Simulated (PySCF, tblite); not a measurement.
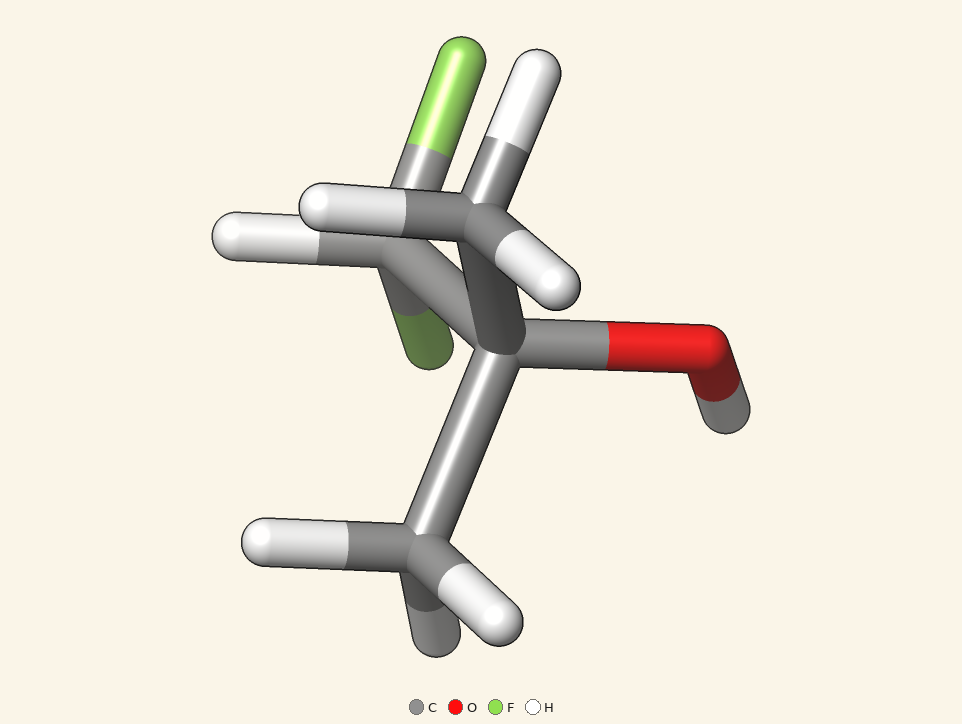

Every bond is drawn as one stick, whatever its order.

The computed structure is the end point of a GFN2-xTB optimisation. A GFN2-xTB frequency run at this geometry shows a minimum.

Describe the molecule.

Formula C4H8F2O. Its SMILES string is `CC(C)(O)C(F)F`. It has no ring. Among its groups: alcohol, C–F bond. The point group is C1. Coordination: 4 C tetrahedral; 1 O bent.

More results for the same structure follow; atom numbers are the same in all pictures, views and colours differ.

Charges

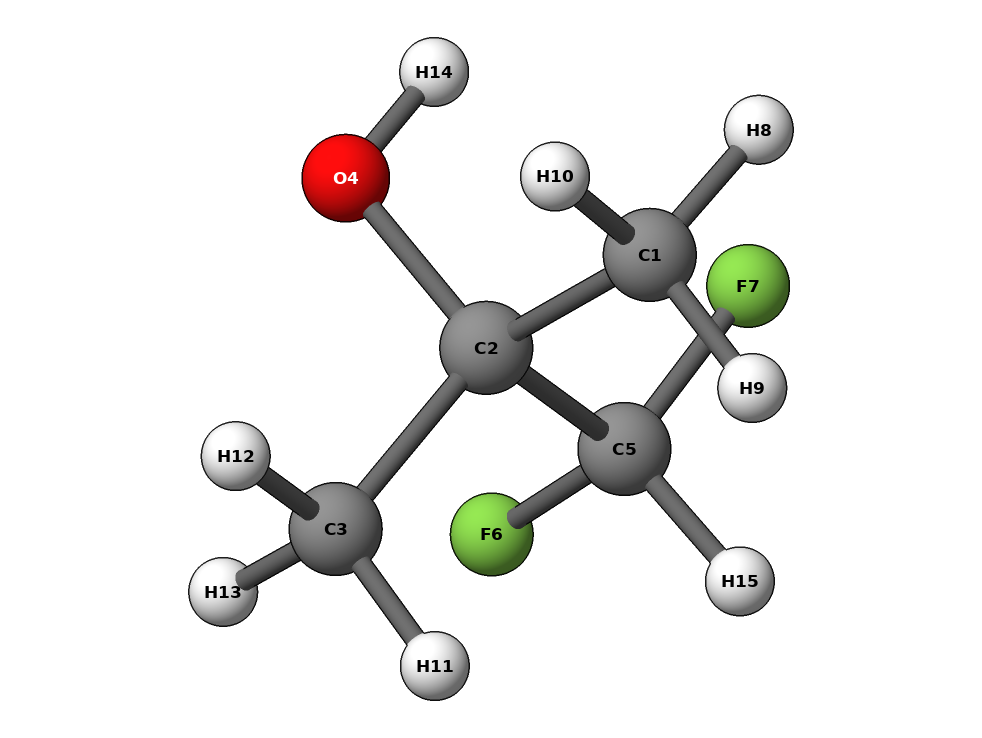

The questions are on ESP-fitted charges. A GFN2-xTB frequency run at this geometry shows a minimum. Level of theory: PBE0/pcSseg-1, gas phase (PySCF 2.14.0).

> Which atom carries the highest charge (most positive or least negative)?

C2 (0.53 e).

> And the lowest?

C1, O4 (−0.62 e).

List the ESP-fitted charges.

```tsv
atom	value (e)
C1	−0.62
C2	0.53
C3	−0.60
O4	−0.62
C5	0.27
F6	−0.21
F7	−0.23
H8	0.15
H9	0.16
H10	0.18
H11	0.14
H12	0.20
H13	0.17
H14	0.41
H15	0.08
```

Electronic properties

A GFN2-xTB frequency run at this geometry shows a minimum. Level of theory: PBE0/pcSseg-1, gas phase (PySCF 2.14.0).

Computed properties:

- dipole moment: 2.32 D
- HOMO energy (Kohn–Sham orbital): −8.12 eV
- LUMO energy (Kohn–Sham orbital): 1.17 eV
- HOMO–LUMO gap: 9.29 eV

NMR shielding

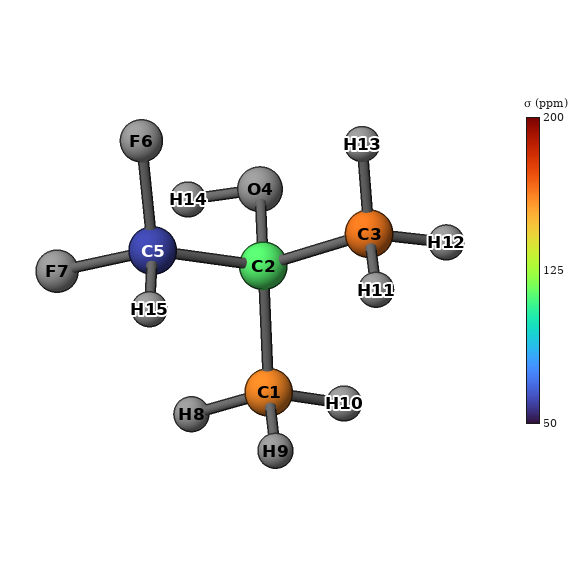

Atoms are coloured by their isotropic NMR shieldings (C only, the others grey). A GFN2-xTB frequency run at this geometry shows a minimum. Level of theory: GIAO PBE0/pcSseg-1 NMR shielding, non-relativistic, gas phase (PySCF 2.14.0).

Give the isotropic NMR shieldings of the C atoms atom by atom.

```json
{"atom": "C1", "σ (ppm)": "160.1"}
{"atom": "C2", "σ (ppm)": "112.9"}
{"atom": "C3", "σ (ppm)": "162.9"}
{"atom": "C5", "σ (ppm)": "62.0"}
```

Quadrupole coupling

A GFN2-xTB frequency run at this geometry shows a minimum. Electric field gradients from the ground-state density, PBE0/pcSseg-1 (PySCF 2.14.0), non-relativistic apart from any core potentials.

Give the largest field-gradient component, the quadrupole coupling constant and the asymmetry for 17O at O4 (Q = −25.6 mb), 2H at H8 (Q = 2.86 mb), 2H at H9 (Q = 2.86 mb).

```
atom  V_zz (a.u.)  e²qQ/h (MHz)     η
  O4       −1.944         11.69  0.92
  H8        0.311         0.209  0.02
  H9        0.316         0.213  0.03
```

Wall time with 15 atoms in the input: PBE0/pcSseg-1 NMR shielding in PySCF, 78 s, on one thread of Intel Xeon at 2.5 GHz. The hosts were shared with other jobs.
